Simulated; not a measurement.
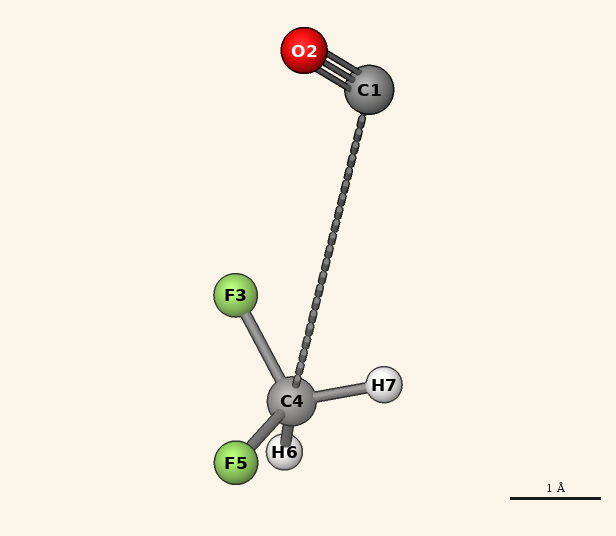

Two molecules or ions; the broken line marks their closest contact (measured against van der Waals radii). Geometry: a pair of rigid molecules at a changed separation. Program: an electronic-structure code.

**Which two species are they?**

CO and CH2F2 (`FCF.[C-]#[O+]`).

**How long is the contact?**

C1···C4 is 6.78 Å.

Give the counterpoise-corrected interaction energy (kcal/mol, monomers kept as in the pair) with RHF-CCSD(T) (frozen core)/def2-TZVPPD.

```json
{"level": "RHF-CCSD(T) (frozen core)/def2-TZVPPD", "interaction energy (kcal/mol)": "−0.1"}
```

Timing: 3 timed runs behind this (CCSD(T)/def2-TZVPPD; inputs of 2 to 7 atoms) needed 16 s to 1.7 min of wall time each, on 4 threads of Arm Neoverse V1. The hosts were shared, so the times are rough. The program was a development build.
